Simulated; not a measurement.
# C2N: what a guessed cell relaxes into, part 2 of 3

The task: take a trial cell of C2N to zero force and stress.

DFT PBE, scalar-relativistic, plane waves, PAW.

### 4 A loose first relaxation

Contents of input.yaml:

```yaml
crystal:
  lattice:
    - [4.28567074, 0.0, 0.0]
    - [0.0, 4.28567074, 0.0]
    - [0.0, 0.0, 4.28567074]
  atoms:
    - { symbol: C, position: [0.25, 0.25, 0.25] }
    - { symbol: C, position: [0.75, 0.75, 0.25] }
    - { symbol: C, position: [0.25, 0.75, 0.75] }
    - { symbol: C, position: [0.75, 0.25, 0.75] }
    - { symbol: "N", position: [0.0, 0.0, 0.0] }
    - { symbol: "N", position: [0.5, 0.5, 0.5] }
basis:
  ecutwfc: 420
kpoints:
  mp_grid: { grid: [4, 4, 4] }
hamiltonian:
  xc: pbe
scf:
  occupations: { method: gaussian, width: 0.1 }
  lower_state_search: "off"
output:
  forces: true
  stress: true
  eigenvalues: true
relax:
  adjacent_minimum: "off"
  f_tol: 0.04
  max_steps: 70
  cell: { stress_tol: 0.4 }
```

Launch:

```console
dft run input.yaml --threads 1 --pin off --max-ram 2560MiB --backend cpu --events-out ev --progress --plain --runs-dir out
```

The log of the run:

```text
Warning: RAYON_NUM_THREADS=1 ignored (pool sized by the plan → 1); use --threads N
Engine: dft, x86_64-unknown-linux-gnu
Pseudopotentials: kind: paw
Pseudopotential: C, paw, valence charge 4, recommended cutoff 420 eV (normal), C.paw
Pseudopotential: N, paw, valence charge 5, recommended cutoff 420 eV (normal), N.paw
Functional definition: PBE
  parameter kappa = 0.804
  parameter beta = 0.06672455060314922
  exchange = pbe_x(kappa = kappa, mu = beta*pi^2/3)
  correlation = pbe_c(beta = beta)
Crystal: 6 atoms, lattice volume = 78.715 Å³
Basis set: ecut = 420 eV, 1551 PW (Γ), exchange–correlation on 60×60×60 points (8 copies of the dense FFT grid, shifted against one another)
Bands: 19, of which v1, the nominal top of the filled ones, is band 13 counted from 1 (12 counted from 0)
Symmetry: 48 space group operations
Space group: Pn-3m (ITA 224), of the structure as read, at distance tolerance 4.3e-5 Å
k-points: 10 of 64
Non-local potential: C, projectors of the file, l = 0: 2, l = 1: 2, l = 2: 1
Non-local potential: N, projectors of the file, l = 0: 2, l = 1: 2, l = 2: 1
PAW form: soft (Blöchl's): semilocal exchange-correlation on the pseudo side does not see the compensation charge
PAW one-centre angular grid: C, 110 points (default); XC on 64 Gauss nodes
PAW one-centre angular grid: N, 110 points (default); XC on 64 Gauss nodes
Initial density: superposition of atomic densities (neutral atoms: chi_scale 0, normalization atom), corrected by the library's trained network
Initial wavefunctions: pseudopotential atomic-orbital guess
Functional: x = pbe(κ = 0.804, μ = 0.2195149727645171), c = pbe(β = 0.06672455060314922)
SCF iter   1: F=—  HF=-1745.799485 eV  |F-HF|=—  |Δ(HF+E_count)|=         —  Δρ=9.46e-3  dr2=9.42e-2  ethr=1.77e-3  ⟨swp⟩=3.9  Hψ=750  notcnv=0
preconditioner: auto → Kerker (q_TF=auto, 2.268 Å⁻¹)  [metal: Δε(μ)=0.060 eV  Ē_g=7.768 eV  σ=0.100 eV  W_gap=0.32  n_scr=18 (ndim 8)  ℏωp=21.3 eV  f_vac=0.000  D(μ)=6.86/eV (n_scr^D=80)]
SCF iter   2: F=—  HF=-1745.784737 eV  |F-HF|=—  |Δ(HF+E_count)|=   1.47e-2  Δρ=3.28e-3  dr2=1.01e-2  ethr=3.62e-4  ⟨swp⟩=1.0  Hψ=270  notcnv=0
SCF iter   3: F=—  HF=-1745.783499 eV  |F-HF|=—  |Δ(HF+E_count)|=   1.24e-3  Δρ=8.58e-4  dr2=4.37e-4  ethr=3.87e-5  ⟨swp⟩=2.7  Hψ=267  notcnv=0
SCF iter   4: F=—  HF=-1745.783522 eV  |F-HF|=—  |Δ(HF+E_count)|=   2.27e-5  Δρ=1.24e-4  dr2=8.13e-6  ethr=1.68e-6  ⟨swp⟩=2.9  Hψ=317  notcnv=0
SCF iter   5: F=—  HF=-1745.783463 eV  |F-HF|=—  |Δ(HF+E_count)|=   5.91e-5  Δρ=2.63e-5  dr2=6.57e-7  ethr=3.13e-8  ⟨swp⟩=2.6  Hψ=301  notcnv=0
SCF iter   6: F=-1745.783463 eV  HF=-1745.783463 eV  |F-HF|=2.27e-8  |Δ(HF+E_count)|=   7.99e-7  Δρ=4.54e-6  dr2=1.42e-8  ethr=3.85e-10  ⟨swp⟩=6.4  Hψ=867  notcnv=0
SCF 1 converged in 6 iterations: F = -1745.783463 eV  dr2 = 1.42e-8
relax step   1: F+E_penalty+E_count = -1745.78346344 eV  Δ(F+E_penalty+E_count) = +0.000e0 eV  max|allowed force component| = 3.084e-17 eV/Å  Δτ_max = 0.0000 Å  P = -25.596 GPa  Ω = 78.715 Å³  (6 SCF iters, dr2 threshold 1.00e-7 eV, accepted)
Crystal: 6 atoms, lattice volume = 67.835 Å³
Basis set: ecut = 420 eV, 1357 PW (Γ), exchange–correlation on 60×60×60 points (8 copies of the dense FFT grid, shifted against one another)
Initial density: handed on by an earlier stage of this run
Initial wavefunctions: those handed on with the density
iter 1 solved again at ethr=2.67e-4 eV; its pass at ethr=3.10e-3 eV (dr2=6.94e-2 eV) is discarded
SCF iter   1: F=—  HF=-1747.579081 eV  |F-HF|=—  |Δ(HF+E_count)|=         —  Δρ=9.78e-3  dr2=6.97e-2  ethr=2.67e-4  ⟨swp⟩=1.0  Hψ=1315  notcnv=0
preconditioner: auto → Kerker (q_TF=auto, 2.325 Å⁻¹)  [metal: Δε(μ)=0.087 eV  Ē_g=8.512 eV  σ=0.100 eV  W_gap=0.45  n_scr=18 (ndim 8)  ℏωp=23.0 eV  f_vac=0.000  D(μ)=5.16/eV (n_scr^D=56)]
SCF iter   2: F=—  HF=-1747.572713 eV  |F-HF|=—  |Δ(HF+E_count)|=   6.37e-3  Δρ=4.39e-3  dr2=1.28e-2  ethr=2.67e-4  ⟨swp⟩=1.4  Hψ=219  notcnv=0
preconditioner: auto → Resta (q_TF=auto, 2.325 Å⁻¹)  ε∞=8.3  [insulator: Δε(μ)=0.103 eV  Ē_g=8.530 eV  σ=0.100 eV  W_gap=0.53  n_scr=18 (ndim 8)  ℏωp=23.0 eV  f_vac=0.000  D(μ)=4.91/eV (n_scr^D=56)  ε∞_Penn≈8.3]
SCF iter   3: F=—  HF=-1747.572186 eV  |F-HF|=—  |Δ(HF+E_count)|=   5.27e-4  Δρ=1.10e-3  dr2=9.07e-4  ethr=4.92e-5  ⟨swp⟩=2.2  Hψ=257  notcnv=0
SCF iter   4: F=—  HF=-1747.572488 eV  |F-HF|=—  |Δ(HF+E_count)|=   3.02e-4  Δρ=2.53e-4  dr2=3.53e-5  ethr=3.49e-6  ⟨swp⟩=2.3  Hψ=287  notcnv=0
SCF iter   5: F=—  HF=-1747.572597 eV  |F-HF|=—  |Δ(HF+E_count)|=   1.09e-4  Δρ=3.46e-5  dr2=5.56e-7  ethr=2.31e-9  ⟨swp⟩=3.6  Hψ=915  notcnv=0
SCF iter   6: F=-1747.572599 eV  HF=-1747.572599 eV  |F-HF|=8.36e-9  |Δ(HF+E_count)|=   1.36e-6  Δρ=4.65e-6  dr2=1.31e-8  ethr=2.14e-9  ⟨swp⟩=2.0  Hψ=668  notcnv=0
SCF 2 converged in 6 iterations: F = -1747.572599 eV  dr2 = 1.31e-8
relax step   2: F+E_penalty+E_count = -1747.57259863 eV  Δ(F+E_penalty+E_count) = -1.789e0 eV  max|allowed force component| = 1.349e-16 eV/Å  Δτ_max = 0.0000 Å  P = -26.076 GPa  Ω = 67.835 Å³  energy of the carried Pulay correction = +2.917e-2 eV  (6 SCF iters, dr2 threshold 6.00e-7 eV, accepted)
Crystal: 6 atoms, lattice volume = 57.935 Å³
Basis set: ecut = 420 eV, 1141 PW (Γ), exchange–correlation on 60×60×60 points (8 copies of the dense FFT grid, shifted against one another)
iter 1 solved again at ethr=4.65e-4 eV; its pass at ethr=3.10e-3 eV (dr2=1.21e-1 eV) is discarded
SCF iter   1: F=—  HF=-1749.326923 eV  |F-HF|=—  |Δ(HF+E_count)|=         —  Δρ=1.50e-2  dr2=1.21e-1  ethr=4.65e-4  ⟨swp⟩=1.0  Hψ=1337  notcnv=0
preconditioner: auto → Kerker (q_TF=auto, 2.387 Å⁻¹)  [metal: Δε(μ)=0.064 eV  Ē_g=9.478 eV  σ=0.100 eV  W_gap=0.34  n_scr=18 (ndim 8)  ℏωp=24.9 eV  f_vac=0.000  D(μ)=4.66/eV (n_scr^D=56)]
SCF iter   2: F=—  HF=-1749.314871 eV  |F-HF|=—  |Δ(HF+E_count)|=   1.21e-2  Δρ=6.90e-3  dr2=2.31e-2  ethr=4.64e-4  ⟨swp⟩=2.1  Hψ=272  notcnv=0
SCF iter   3: F=—  HF=-1749.314508 eV  |F-HF|=—  |Δ(HF+E_count)|=   3.63e-4  Δρ=1.67e-3  dr2=1.20e-3  ethr=8.90e-5  ⟨swp⟩=2.2  Hψ=269  notcnv=0
SCF iter   4: F=—  HF=-1749.314962 eV  |F-HF|=—  |Δ(HF+E_count)|=   4.54e-4  Δρ=3.19e-4  dr2=5.86e-5  ethr=4.60e-6  ⟨swp⟩=2.5  Hψ=321  notcnv=0
SCF iter   5: F=—  HF=-1749.315038 eV  |F-HF|=—  |Δ(HF+E_count)|=   7.60e-5  Δρ=1.06e-4  dr2=5.47e-6  ethr=2.25e-7  ⟨swp⟩=2.3  Hψ=310  notcnv=0
SCF iter   6: F=-1749.315039 eV  HF=-1749.315039 eV  |F-HF|=1.01e-7  |Δ(HF+E_count)|=   8.03e-7  Δρ=1.47e-5  dr2=8.53e-8  ethr=2.31e-9  ⟨swp⟩=5.0  Hψ=851  notcnv=0
SCF 3 converged in 6 iterations: F = -1749.315039 eV  dr2 = 8.53e-8
relax step   3: F+E_penalty+E_count = -1749.31503906 eV  Δ(F+E_penalty+E_count) = -1.742e0 eV  max|allowed force component| = 2.910e-17 eV/Å  Δτ_max = 0.0000 Å  P = -30.112 GPa  Ω = 57.935 Å³  energy of the carried Pulay correction = +5.977e-2 eV  (6 SCF iters, dr2 threshold 6.00e-7 eV, accepted)
[... 11 lines left out ...]
relax step   4: F+E_penalty+E_count = -1750.99839043 eV  Δ(F+E_penalty+E_count) = -1.683e0 eV  max|allowed force component| = 5.050e-17 eV/Å  Δτ_max = 0.0000 Å  P = -27.454 GPa  Ω = 49.048 Å³  energy of the carried Pulay correction = +9.127e-2 eV  (6 SCF iters, dr2 threshold 6.00e-7 eV, accepted)
[... 13 lines left out ...]
relax step   5: F+E_penalty+E_count = -1751.98628574 eV  Δ(F+E_penalty+E_count) = -9.879e-1 eV  max|allowed force component| = 2.132e-17 eV/Å  Δτ_max = 0.0000 Å  P = -6.202 GPa  Ω = 41.120 Å³  energy of the carried Pulay correction = +1.232e-1 eV  (6 SCF iters, dr2 threshold 6.00e-7 eV, accepted)
[... 12 lines left out ...]
relax step   6: F+E_penalty+E_count = -1752.01904027 eV  Δ(F+E_penalty+E_count) = -3.275e-2 eV  max|allowed force component| = 7.093e-17 eV/Å  Δτ_max = 0.0000 Å  P = +2.466 GPa  Ω = 39.272 Å³  energy of the carried Pulay correction = +1.313e-1 eV  (6 SCF iters, dr2 threshold 6.00e-7 eV, accepted)
[... 12 lines left out ...]
relax step   7: F+E_penalty+E_count = -1752.02032620 eV  Δ(F+E_penalty+E_count) = -1.286e-3 eV  max|allowed force component| = 1.187e-16 eV/Å  Δτ_max = 0.0000 Å  P = -0.096 GPa  Ω = 39.736 Å³  energy of the carried Pulay correction = +1.292e-1 eV  (6 SCF iters, dr2 threshold 6.00e-7 eV, accepted)
[... 12 lines left out ...]
relax step   8: F+E_penalty+E_count = -1751.99767729 eV  Δ(F+E_penalty+E_count) = +2.265e-2 eV  max|allowed force component| = 1.110e-16 eV/Å  Δτ_max = 0.0000 Å  P = -0.770 GPa  Ω = 39.736 Å³  stress off target by 7.70e-1 GPa  SCF on the basis re-selected at this cell (its energy is not comparable with the rows above)  (6 SCF iters)
[... 14 lines left out ...]
relax step   9: F+E_penalty+E_count = -1751.99885637 eV  Δ(F+E_penalty+E_count) = -1.179e-3 eV  max|allowed force component| = 6.900e-17 eV/Å  Δτ_max = 0.0000 Å  P = +0.012 GPa  Ω = 39.590 Å³  energy of the carried Pulay correction = +8.320e-4 eV  (6 SCF iters, dr2 threshold 6.00e-7 eV, accepted)
iter 1 solved again at ethr=5.24e-8 eV; its pass at ethr=3.10e-3 eV (dr2=1.36e-5 eV) is discarded
SCF iter   1: F=—  HF=-1751.998608 eV  |F-HF|=—  |Δ(HF+E_count)|=         —  Δρ=5.38e-6  dr2=1.40e-9  ethr=5.24e-8  ⟨swp⟩=3.9  Hψ=1403  notcnv=0
eigensolver tolerance schedule: the retry pair's looser diagonalisation over-reported the residual by 9736.63 of it (diagonalisation noise at 0.20 of the residual, at the tolerance the schedule requests for it); recorded, not acted on — ethr = c·dr2/N_el stays at c = 1.0e-1
preconditioner: auto → none  [metal: Δε(μ)=0.050 eV  Ē_g=12.934 eV  σ=0.100 eV  W_gap=0.27  n_scr=6 (ndim 8)  ℏωp=30.1 eV  f_vac=0.000  D(μ)=4.97/eV (n_scr^D=80)]
SCF iter   2: F=—  HF=-1751.998748 eV  |F-HF|=—  |Δ(HF+E_count)|=   1.40e-4  Δρ=3.11e-6  dr2=4.51e-10  ethr=5.38e-12  ⟨swp⟩=3.8  Hψ=962  notcnv=0
iter 3 did not close the SCF: its close was put off for the readings that it lacked (scf_convergence_deferred on its scf_iter line)
SCF iter   3: F=-1751.998748 eV  HF=-1751.998748 eV  |F-HF|=3.46e-10  |Δ(HF+E_count)|=   2.07e-9  Δρ=1.17e-6  dr2=5.49e-11  ethr=1.74e-12  ⟨swp⟩=2.0  Hψ=317  notcnv=0
iter 4 did not close the SCF: its close was put off for the readings that it lacked (scf_convergence_deferred on its scf_iter line)
SCF iter   4: F=-1751.998748 eV  HF=-1751.998748 eV  |F-HF|=4.55e-13  |Δ(HF+E_count)|=  3.56e-10  Δρ=5.95e-8  dr2=3.89e-13  ethr=1.00e-12  ⟨swp⟩=1.9  Hψ=306  notcnv=0
iter 5 did not close the SCF: its close was put off for the readings that it lacked (scf_convergence_deferred on its scf_iter line)
SCF iter   5: F=-1751.998748 eV  HF=-1751.998748 eV  |F-HF|=1.14e-12  |Δ(HF+E_count)|=  2.27e-13  Δρ=1.82e-8  dr2=7.45e-14  ethr=1.00e-12  ⟨swp⟩=1.0  Hψ=190  notcnv=0
iter 6 did not close the SCF: its close was put off for the readings that it lacked (scf_convergence_deferred on its scf_iter line)
SCF iter   6: F=-1751.998748 eV  HF=-1751.998748 eV  |F-HF|=4.55e-13  |Δ(HF+E_count)|=  2.27e-13  Δρ=1.00e-8  dr2=1.60e-14  ethr=1.00e-12  ⟨swp⟩=1.0  Hψ=190  notcnv=0
SCF iter   7: F=-1751.998748 eV  HF=-1751.998748 eV  |F-HF|=0.00e0  |Δ(HF+E_count)|=  4.55e-13  Δρ=3.41e-9  dr2=2.32e-15  ethr=1.00e-12  ⟨swp⟩=1.0  Hψ=420  notcnv=0
SCF 10 converged in 7 iterations: F = -1751.998748 eV  dr2 = 2.32e-15
relax step  10: F+E_penalty+E_count = -1751.99874821 eV  Δ(F+E_penalty+E_count) = +1.082e-4 eV  max|allowed force component| = 7.055e-17 eV/Å  Δτ_max = 0.0000 Å  P = -0.005 GPa  Ω = 39.590 Å³  stress off target by 4.85e-3 GPa  SCF on the basis re-selected at this cell (its energy is not comparable with the rows above)  (7 SCF iters)
basis re-selected at this cell: Δ(F+E_penalty+E_count) = +1.082e-4 eV, ΔP = -0.017 GPa vs the last step (what re-selecting the basis moved, of the pressure what is left beyond the Pulay correction that the steps carried, after the strain that the cell walked since its last selection, with what the two solves' SCF thresholds leave and, on support functions, any second-order correction that the steps lacked; it is no measure of the basis error at this ecutwfc). This SCF's stress stands 4.85e-3 GPa from its target on what of the cell is left free (relax.cell.stress_tol is 4.00e-1 GPa) and its largest allowed force component is 7.05e-17 eV/Å (relax.f_tol is 4.00e-2 eV/Å): within both
SCF converged after 7 iterations
Free energy (F): -1751.998748 eV
Harris-Foulkes:  -1751.998748 eV  (|F-HF|=0.00e0)
Internal energy: -1751.973909 eV  (E = F + TS)
E sigma→0 (E₀):  -1751.986329 eV
Entropy (-TS):   -0.024839 eV (-4.140 meV/atom)
Fermi energy:    11.726888 eV
--- Per-component energies (eV) ---
  E_band       = 46.473784
  E_kinetic    = 607.548355
  E_local      = -612.939315  (includes V_loc(G=0)·N_el)
  E_nonlocal   = 198.030416
  E_hartree    = 148.203108
  E_xc         = -305.416656
  E_vxc        = -382.354024  (∫ρ·V_xc dr)
  E_paw        = -647.617940  (= ΣΔE_a)
  E_vpaw       = -60.218100  (= ΣTr[D̂ρ^β])
  E_aug_tail   = 0.000236  (compensation charges beyond the density's cutoff)
  E_ewald      = -1139.782113
  E_smearing   = -0.024839  (= −TS)
  E_closure    = -0.000000  (closes the sum)
  Σ components = -1751.998748   (vs F -1751.998748, Δ=0.00e0)
--- Forces (eV/Å), atoms counted from 1 ---
  atom   1  C     -0.00000000    -0.00000000     0.00000000
  atom   2  C      0.00000000     0.00000000    -0.00000000
  atom   3  C     -0.00000000    -0.00000000     0.00000000
  atom   4  C      0.00000000    -0.00000000    -0.00000000
  atom   5  N     -0.00000000     0.00000000     0.00000000
  atom   6  N      0.00000000    -0.00000000    -0.00000000
  max |Σ_I F_I| component: 2.31e-18 eV/Å
--- Stress (GPa, compression-positive) ---
       -0.004846       0.000000       0.000000
        0.000000      -0.004846      -0.000000
        0.000000      -0.000000      -0.004846
  P = ⅓ Tr σ = -0.0048 GPa (-0.048 kbar)
--- Band table (eV; the first three rows and the last of 10) ---
  k-point 0: bands = ["-12.0483", "-8.9935", "-1.1582", "-1.1582", "-1.1582", "1.5670", "1.5670", "1.5670", "5.3689", "5.3689", "8.1716", "12.4670", "12.4670", "12.4670", "15.4599", "15.4599", "15.4599", "15.5223", "15.5223"]
  k-point 1: bands = ["-11.6040", "-9.3656", "-1.7902", "-0.9006", "-0.9006", "0.2465", "1.3787", "1.3787", "6.0388", "7.5109", "9.7714", "10.7199", "11.6823", "11.6823", "13.5806", "13.5806", "14.6034", "15.0408", "18.1287"]
  k-point 2: bands = ["-10.4730", "-10.4730", "-1.4786", "-1.4786", "-0.5599", "-0.5599", "1.0939", "1.0939", "7.9657", "7.9657", "10.8085", "10.8085", "11.5465", "11.5465", "12.2321", "12.2321", "13.5750", "13.5750", "20.1537"]
  k-point 9: bands = ["-9.6259", "-9.5422", "-2.3144", "-2.3144", "-2.3144", "-0.7690", "-0.7690", "-0.7690", "9.0097", "9.0097", "9.0097", "13.9080", "13.9080", "13.9080", "14.6925", "14.6925", "15.3589", "15.3589", "15.3589"]
--- Relaxed structure (8 steps of the walk, 8 accepted, 2 SCFs on fresh bases) ---
  F+E_penalty+E_count = -1751.99874821 eV   max|allowed force component| = 7.055e-17 eV/Å   (the final SCF, on the basis selected at the relaxed cell)
  cell:  # Å, volume = 39.5904 Å³
    - [3.4082373455575756, -5.456801509097167e-33, 1.765435782354966e-33]
    - [-2.888894916580854e-33, 3.4082373455575756, -5.135813185032629e-34]
    - [4.33334237487128e-33, -5.135813185032629e-34, 3.4082373455575756]
  atoms:
    - { symbol: C, position: [0.24999999999999997, 0.24999999999999997, 0.24999999999999997] }
    - { symbol: C, position: [0.7499999999999998, 0.7499999999999998, 0.24999999999999997] }
    - { symbol: C, position: [0.24999999999999997, 0.7499999999999998, 0.7499999999999998] }
    - { symbol: C, position: [0.7499999999999998, 0.24999999999999997, 0.7499999999999998] }
    - { symbol: N, position: [1.62472297767968e-34, 4.4039167826510745e-35, 1.6909277098863457e-35] }
    - { symbol: N, position: [0.49999999999999994, 0.49999999999999994, 0.49999999999999994] }
```

Run time: 25 s. Hardware: 1 thread of Intel Xeon at 2.50GHz (Skylake/Cascade Lake), shared host; peak memory 0.33 GiB.

Step by step:

```
step  energy from step 1 (eV/cell)  largest force component (eV/Å)  pressure (GPa)  volume (Å³)
   1                        0.0000                          0.0000          -25.60        78.71
   2                       -1.7891                          0.0000          -26.08        67.84
   3                       -3.5316                          0.0000          -30.11        57.94
   4                       -5.2149                          0.0000          -27.45        49.05
   5                       -6.2028                          0.0000           -6.20        41.12
   6                       -6.2356                          0.0000            2.47        39.27
   7                       -6.2369                          0.0000           -0.10        39.74
   8                       -6.2142                          0.0000           -0.77        39.74
   9                       -6.2154                          0.0000            0.01        39.59
  10                       -6.2153                          0.0000            0.00        39.59
```

Step 1 is the start. Steps 8, 10 each repeat the geometry before them on a plane-wave basis chosen anew, so the energy can jump there without any move.

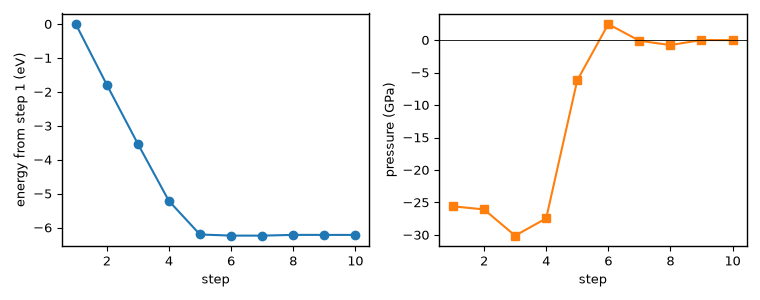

Energy and pressure along the relaxation.

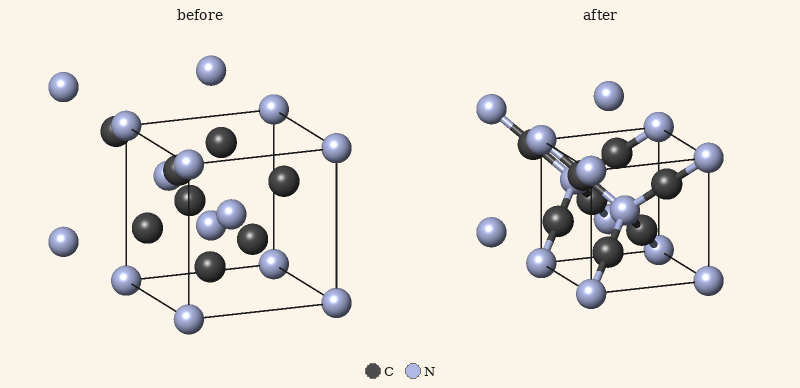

Before and after, at one scale.

|  | before | after | change |
| --- | --- | --- | --- |
| a (Å) | 4.286 | 3.408 | -20.5 % |
| b (Å) | 4.286 | 3.408 | -20.5 % |
| c (Å) | 4.286 | 3.408 | -20.5 % |
| volume (Å³/atom) | 13.12 | 6.60 | -49.7 % |
| shortest distance (Å) | 1.856 | 1.476 | -20.5 % |
| space group (0.01 Å) | Pn-3m | Pn-3m | same |

Forces and stress were held to the start's 48 operations: a distortion of lower symmetry was not tested.

### 5 Coarse relaxation, continued

The end of the coarse run is made exact in the group found at a tolerance of 0.06 Å and reduced to its primitive cell.

Changes to input.yaml since step 4:

```diff
@@ -2,5 +2,5 @@
   lattice:
-    - [4.28567074, 0.0, 0.0]
-    - [0.0, 4.28567074, 0.0]
-    - [0.0, 0.0, 4.28567074]
+    - [3.4082373456, 0.0, 0.0]
+    - [0.0, 3.4082373456, 0.0]
+    - [0.0, 0.0, 3.4082373456]
   atoms:
@@ -15,3 +15,3 @@
 kpoints:
-  mp_grid: { grid: [4, 4, 4] }
+  mp_grid: { grid: [6, 6, 6] }
 hamiltonian:
```

Launch:

```console
dft run input.yaml --threads 1 --pin off --max-ram 2560MiB --backend cpu --events-out ev --progress --plain --runs-dir out
```

The log of the run, cut to the lines that bear on the results:

```text
[...]
relax step   4: F+E_penalty+E_count = -1752.01661130 eV  Δ(F+E_penalty+E_count) = -2.203e-3 eV  max|allowed force component| = 9.522e-17 eV/Å  Δτ_max = 0.0000 Å  P = +0.081 GPa  Ω = 39.874 Å³  stress off target by 8.09e-2 GPa  SCF on the basis re-selected at this cell (its energy is not [...]
SCF converged after 7 iterations
Free energy (F): -1752.016611 eV
[...]
E sigma→0 (E₀):  -1752.005133 eV
[...]
    - [6.419766481290786e-35, 3.416364408492689, -2.407412430484045e-35]
    - [-2.407412430484045e-34, -2.407412430484045e-35, 3.416364408492689]
  atoms:
    - { symbol: C, position: [0.25, 0.25, 0.25] }
    - { symbol: C, position: [0.75, 0.75, 0.25] }
    - { symbol: C, position: [0.25, 0.75, 0.75] }
    - { symbol: C, position: [0.75, 0.25, 0.75] }
    - { symbol: N, position: [-6.89182910615713e-36, 4.078994050597002e-36, 1.4169944007410256e-35] }
    - { symbol: N, position: [0.5, 0.5, 0.5] }
```

Wall time 10 s (1 thread of Intel Xeon at 2.50GHz (Skylake/Cascade Lake), shared host); peak memory 0.32 GiB.

### 6 Spin check on a coarse mesh

Contents of input.yaml:

```yaml
crystal:
  lattice:
    - [3.4163644085, 0.0, 0.0]
    - [0.0, 3.4163644085, 0.0]
    - [0.0, 0.0, 3.4163644085]
  atoms:
    - { symbol: C, position: [0.25, 0.25, 0.25], spin: 1.0 }
    - { symbol: C, position: [0.75, 0.75, 0.25], spin: 1.0 }
    - { symbol: C, position: [0.25, 0.75, 0.75], spin: 1.0 }
    - { symbol: C, position: [0.75, 0.25, 0.75], spin: 1.0 }
    - { symbol: "N", position: [0.0, 0.0, 0.0], spin: 1.0 }
    - { symbol: "N", position: [0.5, 0.5, 0.5], spin: 1.0 }
basis:
  ecutwfc: 420
kpoints:
  mp_grid: { grid: [6, 6, 6] }
hamiltonian:
  xc: pbe
scf:
  occupations: { method: gaussian, width: 0.1 }
  lower_state_search: "off"
output:
  forces: true
  stress: true
  eigenvalues: true
  populations: true
magnetization:
  spin_polarized: true
```

Launch:

```console
dft run input.yaml --threads 1 --pin off --max-ram 2560MiB --backend cpu --events-out ev --progress --plain --runs-dir out
```

The log of the run, cut to the lines that bear on the results:

```text
[...]
SCF converged after 21 iterations
Magnetization: 0.0001 μB (13.0001 up, 12.9999 down)
Absolute magnetization: 0.0001 μB (∫|ρ↑−ρ↓|, with the PAW one-centre terms)
Spin contamination: 0.0000 ħ² per cell (⟨S²⟩ above its minimum at these occupations)
[...]
       -0.000000      -0.000000       0.080913
  P = ⅓ Tr σ = 0.0809 GPa (0.809 kbar)
--- Band table (eV; the first three rows and the last of 40) ---
[... band rows left out ...]
[...]
--- Löwdin populations: 6 sites ---
  site symbol       q [e]    m [muB]
     0      C      4.0455     0.0000
     1      C      4.0455     0.0000
     2      C      4.0455     0.0000
     3      C      4.0455     0.0000
     4      N      4.8089     0.0000
     5      N      4.8089     0.0000
  spilling = 0.007690 (of n_electrons = 26.000000)
```

It took 12 s on 1 thread of Intel Xeon at 2.50GHz (Skylake/Cascade Lake), shared host; peak memory 0.31 GiB.

Site by site:

```
atom  Löwdin electrons
  C1              4.05
  C2              4.05
  C3              4.05
  C4              4.05
  N5              4.81
  N6              4.81
```

The Löwdin counts miss 0.20 of the 26 electrons, which the atomic orbitals do not span, so they are no charges.

The same cell is solved with trial moments on C and N. The largest site moment that stays is 0.00 μB and the cell's total 0.00 μB. The workflow keeps spin only above 0.25 μB on a site, so the next run goes without spin.

(Continued in part 3 of 3.)
